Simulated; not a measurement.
# Cr wire along [100], 3 atoms a period: bands by functional and under strain, part 3 of 4

Aim: is the Cr wire along [100], 3 atoms a period a metal or a semiconductor?

DFT PBE, plane waves, PAW; relaxation of a wire's period (the session's first sound run).

So far, conductance of the lead as this run defines it (G₀): step 3 (the wire at its relaxed period) 2.64.

## 6. Levels at the same atoms, level r2SCAN, cutoff 500 eV

This step: DFT r2SCAN, plane waves, PAW; bands of a perfect wire at the PBE geometry.

The atoms stay at the PBE geometry and the functional changes. r2SCAN also reads the kinetic-energy density; it often gives larger moments and wider gaps than PBE, at a higher cost. Against the first PBE run of this kind, the cutoff is 500 eV against 420 and the mesh along the wire has 21 points against 28.

Contents of input.yaml:

```yaml
crystal:
  lattice:
    - [9.65, 0.0, 0.0]
    - [0.0, 8.225, 0.0]
    - [0.0, 0.0, 2.8744750709]
  atoms:
    - { symbol: Cr, position: [0.5, 0.428319372, 0.0], spin: -2.65 }
    - { symbol: Cr, position: [0.350136228, 0.579153384, 0.5], spin: 3.27 }
    - { symbol: Cr, position: [0.649863772, 0.579153384, 0.5], spin: 3.27 }
magnetization:
  spin_polarized: true
kpoints:
  mp_grid: { grid: [1, 1, 21] }
  band_path: { path: ["Γ", Z], npoints: 50 }
scf:
  occupations: { method: fermi_dirac, width: 0.05 }
hamiltonian:
  xc: r2scan
```

On the command line:

```sh
> dft run input.yaml --threads 8 --pin off --max-ram 16384MiB --backend cpu --events-out ev --progress --plain --runs-dir out
```

Numbers of over 12 decimals in the logs are rounded to 6 here.

Output:

```text
[...]
Crystal: 3 atoms, lattice volume = 228.151 Å³
Basis set: ecut = 500 eV, 5805 PW (Γ), exchange–correlation on 288×240×96 points (64 copies of the dense FFT grid, shifted against one another)
Bands: 31, of which v1, the nominal top of the filled ones, is band 21 counted from 1 (20 counted from 0)
Symmetry: 4 space group operations
[...]
k-points: 11 of 21
[...]
k-point 0 ↑: bands = [... 17 lower, -1.3587, -1.0113, -0.9847, -0.8802, -0.5118, -0.3568, -0.1569, 0.0761, ... 6 higher]
  k-point 1 ↑: bands = [... 17 lower, -1.3627, -1.0692, -1.0184, -0.8654, -0.5130, -0.4861, -0.1667, 0.2016, ... 6 higher]
  k-point 2 ↑: bands = [... 17 lower, -1.3844, -1.2103, -1.0709, -0.8562, -0.7153, -0.5398, -0.1692, 0.4471, ... 6 higher]
  k-point 10 ↓: bands = [... 17 lower, 0.0005, 1.4502, 2.1962, 2.4458, 3.0323, 3.0740, 3.2284, 3.7735, ... 6 higher]
[key lines of the parts left out:]
SCF converged after 17 iterations
Magnetization: 5.2959 μB (23.6479 up, 18.3521 down)
Free energy (F): -10142.208641 eV
Fermi energy:    0.211802 eV
```

The job ended after 20 s (8 threads of Arm Neoverse V1, shared host; peak memory 1.3 GiB; 2.6 min of CPU time).

Bands cross the Fermi level, as under PBE at the relaxed period, with an absolute moment of 12.66 μB a cell.

## 7. Another level of theory, level PBE, no spin, cutoff 420 eV

This step: DFT PBE, plane waves, PAW; bands of a perfect wire at the PBE geometry.

The same atoms without spin show what the magnetic order does to the bands. Against the first PBE run of this kind, the mesh along the wire has 21 points against 28.

input.yaml, the sections that differ from step 6:

```yaml
crystal:
  lattice:
    - [9.65, 0.0, 0.0]
    - [0.0, 8.225, 0.0]
    - [0.0, 0.0, 2.8744750709]
  atoms:
    - { symbol: Cr, position: [0.5, 0.428319372, 0.0] }
    - { symbol: Cr, position: [0.350136228, 0.579153384, 0.5] }
    - { symbol: Cr, position: [0.649863772, 0.579153384, 0.5] }
hamiltonian:
  xc: pbe
# kpoints, scf: as in step 6
# magnetization: removed
```

Output:

```text
[...]
Crystal: 3 atoms, lattice volume = 228.151 Å³
Basis set: ecut = 420 eV, 4471 PW (Γ)
Bands: 26, of which v1, the nominal top of the filled ones, is band 21 counted from 1 (20 counted from 0)
Symmetry: 4 space group operations
[...]
k-points: 11 of 21
[...]
--- Band table (eV; the first three rows and the last of 11) ---
  k-point 0: bands = [... 17 lower, -0.6937, -0.6679, -0.5406, -0.0999, 0.1303, 0.3008, 0.4464, 0.6186, ... 1 higher]
  k-point 1: bands = [... 17 lower, -0.7897, -0.5295, -0.5156, -0.0723, 0.1898, 0.3021, 0.3695, 0.6259, ... 1 higher]
  k-point 2: bands = [... 17 lower, -0.9154, -0.4651, -0.4088, -0.0080, 0.1562, 0.3083, 0.4095, 0.6756, ... 1 higher]
  k-point 10: bands = [... 17 lower, -0.4252, -0.4140, -0.0893, 0.2375, 0.4279, 0.5965, 0.6762, 0.9161, ... 1 higher]
[key lines of the parts left out:]
SCF converged after 11 iterations
Free energy (F): -10123.934683 eV
Fermi energy:    0.003810 eV
```

Run time: 2.9 s. Hardware: 8 threads; peak memory 0.65 GiB.

Bands cross the Fermi level, as under PBE at the relaxed period.

## 8. Strain along the wire, period over the relaxed period 0.97, k-mesh 1×1×22

This step: DFT PBE, plane waves, PAW; relaxation at a fixed period.

The period is set to 0.97 times the relaxed one and the atoms relax within it: strain changes bond lengths and angles, which shifts the bands against each other. Against the first PBE run of this kind, the mesh along the wire has 22 points against 28.

The cell differs from the one that the last finished run ended in (c 2.874 → 2.788 Å).

Contents of input.yaml:

```yaml
crystal:
  lattice:
    - [9.65, 0.0, 0.0]
    - [0.0, 8.225, 0.0]
    - [0.0, 0.0, 2.7882408188]
  atoms:
    - { symbol: Cr, position: [0.5, 0.428319372, 0.0], spin: -2.65 }
    - { symbol: Cr, position: [0.350136228, 0.579153384, 0.5], spin: 3.27 }
    - { symbol: Cr, position: [0.649863772, 0.579153384, 0.5], spin: 3.27 }
magnetization:
  spin_polarized: true
kpoints:
  mp_grid: { grid: [1, 1, 22] }
  band_path: { path: ["Γ", Z], npoints: 50 }
scf:
  occupations: { method: fermi_dirac, width: 0.05 }
hamiltonian:
  xc: pbe
relax:
  max_steps: 40
  f_tol: 0.02
output:
  stress: true
```

Output:

```text
Warning: output.stress: scf.convergence.dr2_threshold = 1e-7 eV (the SCF's general default) is looser than the 3e-10 eV advised for a printed stress (1e-10 eV for each atom of the cell: 3). What an SCF threshold leaves in a stress goes as its square root, and in the free energy as the threshold itself, and one threshold admits the most on a small cell: [figures from the program's tests cut] Every solve of this run an [...]
[...]
Crystal: 3 atoms, lattice volume = 221.306 Å³
Basis set: ecut = 420 eV, 4367 PW (Γ), exchange–correlation on 144×120×40 points (8 copies of the dense FFT grid, shifted against one another)
Bands: 31, of which v1, the nominal top of the filled ones, is band 21 counted from 1 (20 counted from 0)
Symmetry: 4 space group operations
[...]
k-points: 12 of 22
[...]
Starting moments: Σ|m| = 9.19 μB on 3 of 3 sites
[...]
SCF iter   1: F=—  HF=-10129.469934 eV  |F-HF|=—  |Δ(HF+E_count)|=         —  Δρ=3.13e-2 (↑2.37e-2 ↓3.13e-2)  dr2=1.01e1  dr2_m=1.39e-1  M=4.554 μB ∫|m|=9.051 μB  β_m=0.30  ethr=3.10e-3  ⟨swp⟩=7.4  Hψ=3342  notcnv=0
[...]
SCF iter  11: F=-10126.513524 eV  HF=-10126.513525 eV  |F-HF|=1.27e-6  |Δ(HF+E_count)|=   3.14e-7  Δρ=1.33e-5 (↑1.10e-5 ↓1.33e-5)  dr2=1.41e-6  dr2_m=8.44e-8  M=5.099 μB ∫|m|=11.272 μB  ethr=1.09e-8  ⟨swp⟩=2.0  Hψ=1842  notcnv=0
SCF 1 converged in 11 iterations: F = -10126.513524 eV  dr2 = 1.41e-6
[...]
relax step   1: F+E_penalty+E_count = -10126.51352397 eV  Δ(F+E_penalty+E_count) = +0.000e0 eV  max|allowed force component| = 1.222e-1 eV/Å  Δτ_max = 0.0000 Å  (11 SCF iters, dr2 threshold 1.00e-5 eV, accepted)
[...]
SCF iter   6: F=-10126.514481 eV  HF=-10126.514481 eV  |F-HF|=2.03e-7  |Δ(HF+E_count)|=   4.82e-7  Δρ=5.91e-6 (↑3.42e-6 ↓5.91e-6)  dr2=2.49e-7  dr2_m=1.07e-8  M=5.102 μB ∫|m|=11.316 μB  ethr=5.56e-10  ⟨swp⟩=2.0  Hψ=2250  notcnv=0
SCF 2 converged in 6 iterations: F = -10126.514481 eV  dr2 = 2.49e-7
relax step   2: F+E_penalty+E_count = -10126.51448112 eV  Δ(F+E_penalty+E_count) = -9.572e-4 eV  max|allowed force component| = 8.979e-2 eV/Å  Δτ_max = 0.0039 Å  (6 SCF iters, dr2 threshold 9.33e-7 eV, accepted)
SCF iter   1: F=—  HF=-10126.516040 eV  |F-HF|=—  |Δ(HF+E_count)|=         —  Δρ=1.52e-3 (↑1.43e-3 ↓1.52e-3)  dr2=1.44e-3  dr2_m=4.05e-3  M=5.117 μB ∫|m|=11.439 μB  β_m=0.65  ethr=3.62e-5  ⟨swp⟩=3.2  Hψ=1655  notcnv=0  defer=40
[...]
SCF iter   7: F=-10126.515563 eV  HF=-10126.515564 eV  |F-HF|=3.55e-7  |Δ(HF+E_count)|=   2.57e-7  Δρ=7.15e-6 (↑7.15e-6 ↓6.62e-6)  dr2=4.27e-7  dr2_m=2.75e-8  M=5.106 μB ∫|m|=11.428 μB  ethr=8.12e-10  ⟨swp⟩=2.3  Hψ=2346  notcnv=0
SCF 3 converged in 7 iterations: F = -10126.515563 eV  dr2 = 4.27e-7
relax step   3: F+E_penalty+E_count = -10126.51556345 eV  Δ(F+E_penalty+E_count) = -1.082e-3 eV  max|allowed force component| = 2.006e-3 eV/Å  Δτ_max = 0.0136 Å  (7 SCF iters, dr2 threshold 5.04e-7 eV, accepted)
[...]
SCF iter   2: F=-10126.515564 eV  HF=-10126.515564 eV  |F-HF|=1.94e-9  |Δ(HF+E_count)|=   3.71e-8  Δρ=2.13e-6 (↑1.28e-6 ↓2.13e-6)  dr2=2.37e-8  dr2_m=3.05e-9  M=5.106 μB ∫|m|=11.428 μB  ethr=8.42e-11  ⟨swp⟩=1.6  Hψ=2218  notcnv=0
SCF 4 converged in 2 iterations: F = -10126.515564 eV  dr2 = 2.37e-8
relax step   4: F+E_penalty+E_count = -10126.51556381 eV  Δ(F+E_penalty+E_count) = -3.575e-7 eV  max|allowed force component| = 2.037e-3 eV/Å  Δτ_max = 0.0000 Å  (2 SCF iters, accepted)
[...]
the band table was solved once a step of the walk had ended and its energy, with any forces and stress, was formed, with the checks that follow a solve (3866 applications of the Hamiltonian). They found nothing against the state; the energy, forces and stress were not computed again (output.eigenvalues in the input reference)
[...]
SCF converged after 2 iterations
Magnetization: 5.1061 μB (23.5531 up, 18.4469 down)
Absolute magnetization: 11.4276 μB (∫|ρ↑−ρ↓|, with the PAW one-centre terms)
[...]
Per-site moments (μB) at R_I (Å): [(-2.614799, 0.981193), (3.238597, 0.981193), (3.238597, 0.981193)]
Free energy (F): -10126.515564 eV
[...]
Internal energy: -10126.484614 eV  (E = F + TS)
E sigma→0 (E₀):  -10126.500089 eV
Entropy (-TS):   -0.030949 eV (-10.316 meV/atom)
Fermi energy:    0.278279 eV
[...]
--- Forces (eV/Å), atoms counted from 1 ---
  atom   1  Cr     0.00000000    -0.00200007     0.00000000
  atom   2  Cr    -0.00068064     0.00105542     0.00000000
  atom   3  Cr     0.00068064     0.00105542     0.00000000
  max |Σ_I F_I| component: 1.11e-4 eV/Å
--- Stress (GPa, compression-positive) ---
        0.233916       0.000000       0.000000
        0.000000      -0.039424       0.000000
        0.000000       0.000000       1.276435
  P = ⅓ Tr σ = 0.4903 GPa (4.903 kbar)
--- Band table (eV; the first three rows and the last of 24) ---
  k-point 0 ↑: bands = [... 17 lower, -1.1652, -0.8276, -0.7019, -0.6174, -0.3997, -0.0633, 0.0848, 0.1200, ... 6 higher]
  k-point 1 ↑: bands = [... 17 lower, -1.1732, -0.8424, -0.7688, -0.6226, -0.3907, -0.2329, 0.0986, 0.2094, ... 6 higher]
  k-point 2 ↑: bands = [... 17 lower, -1.2065, -0.9228, -0.8664, -0.6424, -0.4724, -0.3843, 0.0559, 0.4153, ... 6 higher]
  k-point 11 ↓: bands = [... 17 lower, 0.2860, 1.1576, 1.3724, 1.7230, 2.0183, 2.0330, 2.7109, 2.8990, ... 6 higher]
--- Relaxed structure (4 steps of the walk, 4 accepted, 0 SCFs on fresh bases) ---
  F+E_penalty+E_count = -10126.51556381 eV   max|allowed force component| = 2.037e-3 eV/Å
  atoms:
    - { symbol: Cr, position: [0.5, 0.426195, 0.0] }
    - { symbol: Cr, position: [0.349489, 0.580216, 0.500000] }
    - { symbol: Cr, position: [0.650511, 0.580216, 0.500000] }
```

It took 13 s on 8 threads; peak memory 0.85 GiB; 91 s of CPU time.

Relaxation path:

| step | energy less that of the first step (eV) | largest force component (eV/Å) |
| --- | --- | --- |
| 1 | 0.0000 | 0.1222 |
| 2 | -0.0010 | 0.0898 |
| 3 | -0.0020 | 0.0020 |
| 4 | -0.0020 | 0.0020 |

The run keeps the 4 symmetry operations that it works with, so distortions that break them were not tested.

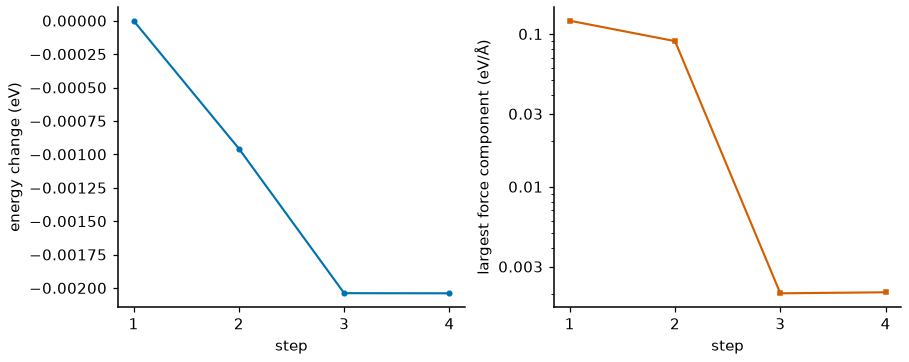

Energy and largest force along the relaxation.

The atoms that moved most (Å):

| atom | dx | dy | dz | length |
| --- | --- | --- | --- | --- |
| Cr1 | 0.000 | -0.017 | 0.000 | 0.017 |
| Cr3 | 0.006 | 0.009 | 0.000 | 0.011 |
| Cr2 | -0.006 | 0.009 | 0.000 | 0.011 |

Final coordinates:

```xyz
3
Lattice="9.6500 0.0000 0.0000 0.0000 8.2250 0.0000 0.0000 0.0000 2.7882" Properties=species:S:1:pos:R:3
Cr    4.8250    3.5055    0.0000
Cr    3.3726    4.7723    1.3941
Cr    6.2774    4.7723    1.3941
```

Numbers from this step:

| Property | Result |
| --- | --- |
| energy at zero smearing | -10126.5001 eV |
| total moment | 5.106 μB |
| absolute moment | 11.43 μB |

Electronic bands along the path, in eV, zero at the Fermi level:

| point | up 22 | up 23 | up 24 | up 25 | down 17 | down 18 | down 19 | down 20 |
| --- | --- | --- | --- | --- | --- | --- | --- | --- |
| Γ | -0.68 | -0.34 | -0.19 | -0.16 | -0.86 | -0.80 | -0.72 | -0.20 |
| Z | 0.01 | 0.14 | 1.02 | 1.13 | -1.51 | 0.01 | 0.88 | 1.09 |

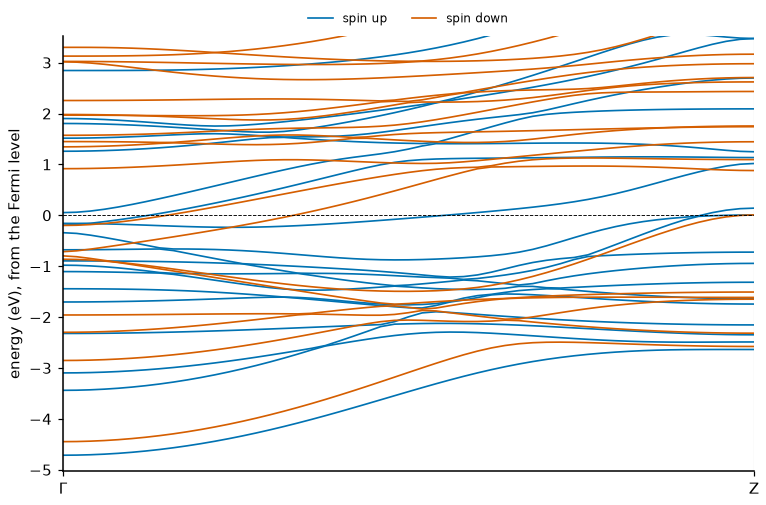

Electronic bands along the path; the two colours are the two spins.

Site moment by atom:

| atom | site moment (μB) |
| --- | --- |
| Cr1 | -2.61 |
| Cr2 | 3.24 |
| Cr3 | 3.24 |

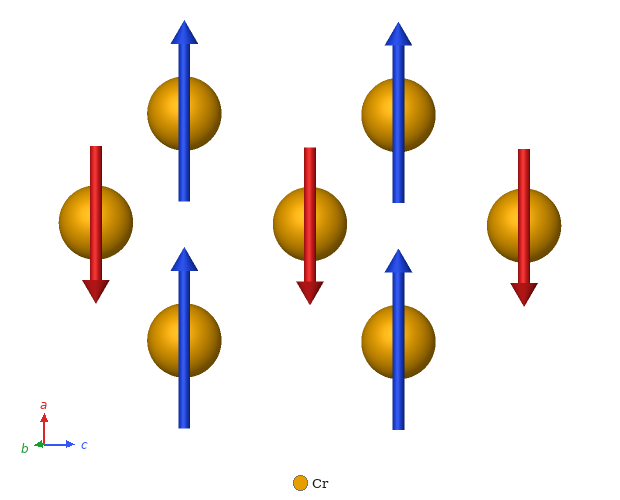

Site moment as arrows, the longest 3.24 μB. Up and down stand for the sign. Arrows give size and sign along the axis of quantisation, drawn up and down the page. The two directions have two colours. 1×1×2 cells are drawn. Some periodic images of atoms are drawn too.

Bands cross the Fermi level, as under PBE at the relaxed period, with an absolute moment of 11.43 μB a cell.

## 9. At a strained period, period over the relaxed period 0.94, k-mesh 1×1×23

The period is set to 0.94 times the relaxed one and the atoms relax within it: strain changes bond lengths and angles, which shifts the bands against each other. Against the first PBE run of this kind, the mesh along the wire has 23 points against 28.

The cell differs from the one that the last finished run ended in (c 2.788 → 2.702 Å).

Edit input.yaml of step 8 so:

```diff
@@ -4,3 +4,3 @@
     - [0.0, 8.225, 0.0]
-    - [0.0, 0.0, 2.7882408188]
+    - [0.0, 0.0, 2.7020065667]
   atoms:
@@ -12,3 +12,3 @@
 kpoints:
-  mp_grid: { grid: [1, 1, 22] }
+  mp_grid: { grid: [1, 1, 23] }
   band_path: { path: ["Γ", Z], npoints: 50 }
```

Output:

```text
[...]
Crystal: 3 atoms, lattice volume = 214.462 Å³
Basis set: ecut = 420 eV, 4223 PW (Γ), exchange–correlation on 144×120×40 points (8 copies of the dense FFT grid, shifted against one another)
Bands: 31, of which v1, the nominal top of the filled ones, is band 21 counted from 1 (20 counted from 0)
[...]
--- Relaxed structure (5 steps of the walk, 4 accepted, 0 SCFs on fresh bases) ---
  F+E_penalty+E_count = -10126.43117838 eV   max|allowed force component| = 1.686e-3 eV/Å
  atoms:
    - { symbol: Cr, position: [0.5, 0.424424, 0.0] }
    - { symbol: Cr, position: [0.347646, 0.581101, 0.5] }
    - { symbol: Cr, position: [0.652354, 0.581101, 0.5] }
[key lines of the parts left out:]
SCF converged after 8 iterations
Magnetization: 5.1472 μB (23.5736 up, 18.4264 down)
Free energy (F): -10126.431178 eV
Fermi energy:    0.360156 eV
P = ⅓ Tr σ = 0.9860 GPa (9.860 kbar)
```

It took 16 s on 8 threads; peak memory 0.84 GiB.

Step by step:

| step | energy less that of the first step (eV) | largest force component (eV/Å) |
| --- | --- | --- |
| 1 | 0.0000 | 0.2779 |
| 2 | -0.0052 | 0.2048 |
| 3 | -0.0107 | 0.0302 |
| 4 | -0.0101 | 0.0409 |
| 5 | -0.0109 | 0.0017 |

Relaxation step 4 was tried and not accepted.

The run keeps the 4 symmetry operations that it works with, so distortions that break them were not tested.

The atoms that moved most (Å):

| atom | dx | dy | dz | length |
| --- | --- | --- | --- | --- |
| Cr1 | 0.000 | -0.032 | 0.000 | 0.032 |
| Cr2 | -0.024 | 0.016 | 0.000 | 0.029 |
| Cr3 | 0.024 | 0.016 | 0.000 | 0.029 |

Final coordinates:

```cif
data_structure
_symmetry_space_group_name_H-M 'P 1'
_symmetry_Int_Tables_number 1
_cell_length_a 9.6500
_cell_length_b 8.2250
_cell_length_c 2.7020
_cell_angle_alpha 90.000
_cell_angle_beta 90.000
_cell_angle_gamma 90.000
_cell_volume 214.46
loop_
_atom_site_label
_atom_site_type_symbol
_atom_site_fract_x
_atom_site_fract_y
_atom_site_fract_z
_atom_site_occupancy
Cr1 Cr 0.50000 0.42442 0.00000 1
Cr2 Cr 0.34765 0.58110 0.50000 1
Cr3 Cr 0.65235 0.58110 0.50000 1
```

Numbers from this step:

```yaml
energy_at_zero_smearing: -10126.4154 eV
total_moment: 5.147 μB
absolute_moment: 11.41 μB
```

Electronic bands along the path, in eV, zero at the Fermi level:

| point | up 22 | up 24 | up 25 | up 26 | down 17 | down 18 | down 19 | down 20 |
| --- | --- | --- | --- | --- | --- | --- | --- | --- |
| Γ | -0.76 | -0.24 | -0.08 | -0.02 | -0.78 | -0.72 | -0.65 | -0.29 |
| Z | 0.01 | 1.08 | 1.11 | 1.30 | -1.54 | 0.14 | 0.95 | 0.97 |

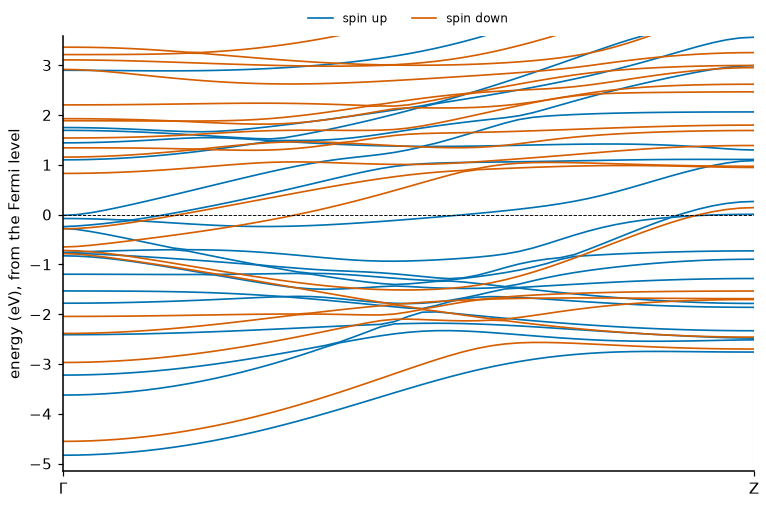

Electronic bands along the path; the two colours are the two spins.

Bands cross the Fermi level, as under PBE at the relaxed period, with an absolute moment of 11.41 μB a cell.

(Continued in part 4 of 4.)

[Logs are printed without paths, hosts, clocks, repeated set-up lines and the standing remarks that a program may print on its own settings, such as how far it seeks lower states.]

[Hosts, paths, dates, database ids (printed as entryN), source tags and the programs' standing remarks are cut or masked in the printed files.]
